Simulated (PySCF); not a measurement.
C₆H₁₁FO₂: NMR shielding calculation

- system: C₆H₁₁FO₂
- method: GIAO CAM-B3LYP/pcSseg-1 NMR shielding, non-relativistic, IEF-PCM acetone (PySCF 2.14.0)

The geometry comes from this level: GFN2-xTB. Figures and captions count atoms from 1; the log counts them from 0 in places.

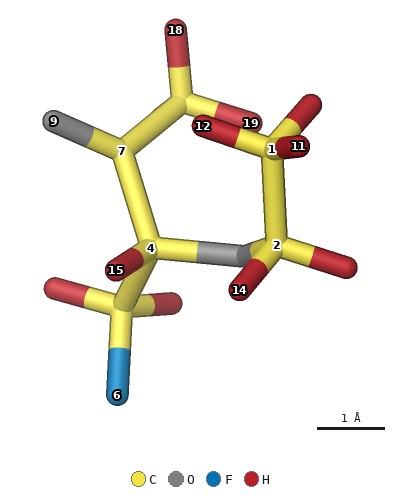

Figure 1. The structure as given in the input (stick view, seen at an oblique angle; atoms are numbered from 1 in the order of the input). Bond lengths as drawn: C–C 1.50 to 1.54 Å, C–F 1.37 Å, C–H 1.09 to 1.10 Å and C–O 1.20 to 1.41 Å.

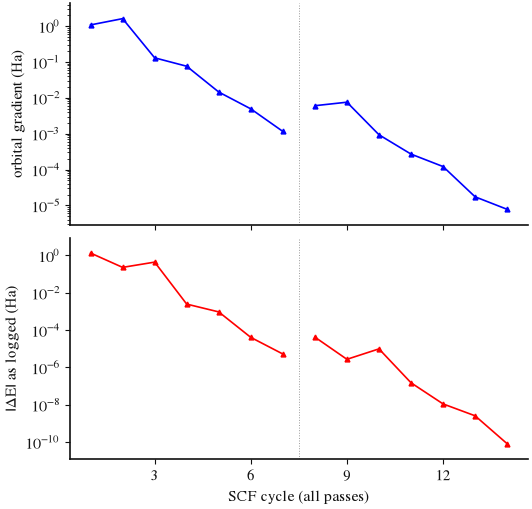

Figure 2. Convergence of the self-consistent field: orbital gradient and size of the energy change against the SCF cycle. The dotted line marks the change from a coarse to the final integration grid. The first 7 cycles use a coarse grid, the final grid takes over at cycle 8, and the field converges after 14 cycles in all.

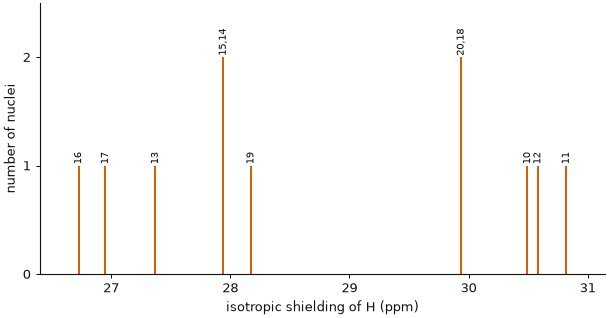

Figure 3. Isotropic shieldings of the hydrogen nuclei in this fixed geometry, labelled by atom number; shielding grows to the right, so chemical shift grows to the left. The least shielded is H16 (26.7 ppm), the most shielded H11 (30.8 ppm).

The input that produced these results follows, with the program's output.

### Input
```
{"job": {"xc": "CAM-B3LYP", "basis": "pcSseg-1", "solvent": "acetone", "kind": "nmr", "pop": false}, "charge": 0, "multiplicity": 1}
C     -1.978042    -0.970884    -0.695854
C     -1.678620     0.522794    -0.782303
O     -0.306837     0.841407    -0.666007
C      0.242184     0.662779     0.620897
C      1.376332     1.680103     0.803428
F      0.865208     2.917755     1.085509
C      0.831112    -0.741913     0.837328
C      1.561399    -1.303058    -0.345386
O      0.734757    -1.297402     1.901052
H     -1.455711    -1.510764    -1.481697
H     -3.046101    -1.132244    -0.812158
H     -1.670022    -1.372274     0.267268
H     -1.964622     0.909212    -1.763560
H     -2.249925     1.061603    -0.012817
H     -0.513099     0.850640     1.399105
H      1.948135     1.772104    -0.124100
H      2.020861     1.403249     1.643826
H      1.578151    -2.388579    -0.301542
H      1.111097    -0.952502    -1.269312
H      2.588595    -0.941347    -0.306711
```

The first line tells a small driver script what to run in PySCF; the rest is the geometry in Å.

Run as:
```bash
OMP_NUM_THREADS=1 python <driver script> task.json out
```

### Output
```
coarse grid: 16600 points
cycle   1  E = -484.9785539348  dE =  1.347e+00  |g| = 1.082e+00  |ddm| = 3.762e+00
cycle   2  E = -484.7484665883  dE =  2.301e-01  |g| = 1.619e+00  |ddm| = 1.820e+00
cycle   3  E = -485.1882848936  dE = -4.398e-01  |g| = 1.307e-01  |ddm| = 1.175e+00
cycle   4  E = -485.1907680065  dE = -2.483e-03  |g| = 7.618e-02  |ddm| = 1.220e-01
cycle   5  E = -485.1917151565  dE = -9.471e-04  |g| = 1.453e-02  |ddm| = 5.577e-02
cycle   6  E = -485.1917560526  dE = -4.090e-05  |g| = 4.932e-03  |ddm| = 1.344e-02
cycle   7  E = -485.1917613217  dE = -5.269e-06  |g| = 1.158e-03  |ddm| = 5.153e-03
final grid: 160360 points
cycle   8  E = -485.2912044448  dE = -4.230e-05  |g| = 6.042e-03  |ddm| = 1.767e-02
cycle   9  E = -485.2912017062  dE =  2.739e-06  |g| = 7.562e-03  |ddm| = 8.000e-03
cycle  10  E = -485.2912116173  dE = -9.911e-06  |g| = 9.351e-04  |ddm| = 4.555e-03
cycle  11  E = -485.2912117686  dE = -1.513e-07  |g| = 2.700e-04  |ddm| = 6.848e-04
cycle  12  E = -485.2912117798  dE = -1.117e-08  |g| = 1.213e-04  |ddm| = 2.943e-04
cycle  13  E = -485.2912117823  dE = -2.578e-09  |g| = 1.737e-05  |ddm| = 8.516e-05
cycle  14  E = -485.2912117824  dE = -8.220e-11  |g| = 7.776e-06  |ddm| = 3.035e-05
converged SCF energy = -485.2912117824

GIAO shielding tensors (ppm)
atom      isotropic    diamagn.    paramagn.     s11        s22        s33       span
  0 C      168.305     250.743     -82.438    151.707    169.858    183.349     31.642
  1 C      111.714     242.830    -131.116     79.650     89.306    166.186     86.536
  2 O      265.304     402.269    -136.965    244.679    256.646    294.586     49.907
  3 C       87.666     249.260    -161.594     73.110     94.699     95.189     22.078
  4 C       92.779     242.557    -149.778     63.754     77.770    136.813     73.059
  5 F      427.681     471.232     -43.551    387.448    419.350    476.246     88.798
  6 C      -44.851     253.082    -297.932   -123.126   -103.735     92.310    215.436
  7 C      157.616     253.017     -95.401    131.879    153.332    187.638     55.759
  8 O     -303.905     403.596    -707.501   -873.298   -378.669    340.251   1213.549
  9 H       30.494      31.558      -1.064     26.950     29.287     35.245      8.295
 10 H       30.819      28.440       2.379     26.794     27.470     38.194     11.400
 11 H       30.580      33.071      -2.491     26.162     31.183     34.396      8.234
 12 H       27.370      29.279      -1.909     22.400     26.946     32.766     10.366
 13 H       27.941      30.441      -2.500     22.745     28.219     32.861     10.116
 14 H       27.939      33.256      -5.317     25.547     27.240     31.030      5.483
 15 H       26.726      29.588      -2.863     22.229     27.737     30.212      7.982
 16 H       26.951      28.534      -1.583     22.689     28.630     29.533      6.844
 17 H       29.938      29.620       0.318     27.167     27.416     35.231      8.063
 18 H       28.172      32.969      -4.797     24.180     28.537     31.799      7.618
 19 H       29.935      29.124       0.812     26.309     28.618     34.878      8.569
```

### Key numbers

- outcome: converged
- total energy: −485.291212 hartree
- HOMO: −8.52 eV
- LUMO: 0.50 eV
- dipole moment: 2.69 D
- isotropic shielding, C: −44.9 to 168.3 ppm
- isotropic shielding, O: −303.9 to 265.3 ppm
- isotropic shielding, F: 427.7 ppm
- isotropic shielding, H: 26.7 to 30.8 ppm
- hardware: 1 CPU thread, shared host
- wall time: 47 s
- peak memory: 1.3 GiB

Hardware used: one thread of Intel Xeon Platinum 8581C. The machine was shared with other jobs.
